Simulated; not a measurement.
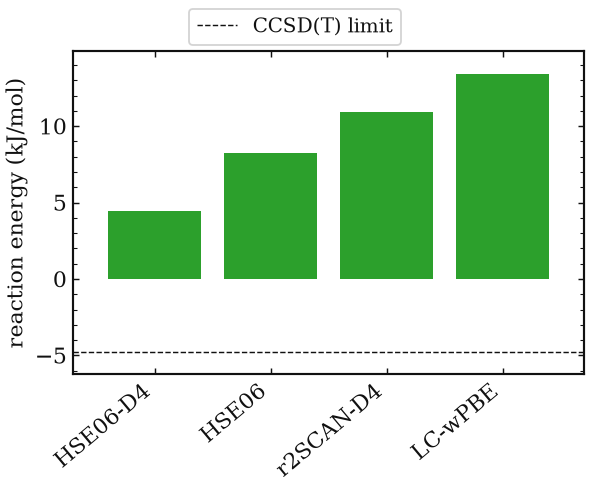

Electronic reaction energy of CH₂ClFOSi (FC1(Cl)O[SiH2]1) + HCl (Cl) → CH₂Cl₂OSi (ClC1(Cl)O[SiH2]1) + HF (F) (SMILES in brackets) at several levels (functionals in def2-TZVPP unless a basis is named), isolated molecules at PBE0-D4 triple-zeta geometries, minima by their frequencies, no zero-point or thermal terms. The line is frozen-core CCSD(T) at the basis limit (MP2 extrapolated from triple and quadruple zeta, plus CCSD(T) less MP2 in a smaller set). No dispersion term is added to HSE06 and LC-wPBE. The limit lies 7.9 kJ/mol from CCSD(T)/def2-TZVPP, so the line itself is uncertain by a part of that.

> What range do the values span, the line included?

From −4.8 kJ/mol (CCSD(T) limit) to 13.4 kJ/mol (LC-wPBE).

> Give the values.

```tsv
level	kJ/mol	less CCSD(T) limit
HSE06-D4	4.4	9.2
HSE06	8.2	13.0
r2SCAN-D4	10.9	15.7
LC-wPBE	13.4	18.2
CCSD(T) limit	−4.8	0.0
```
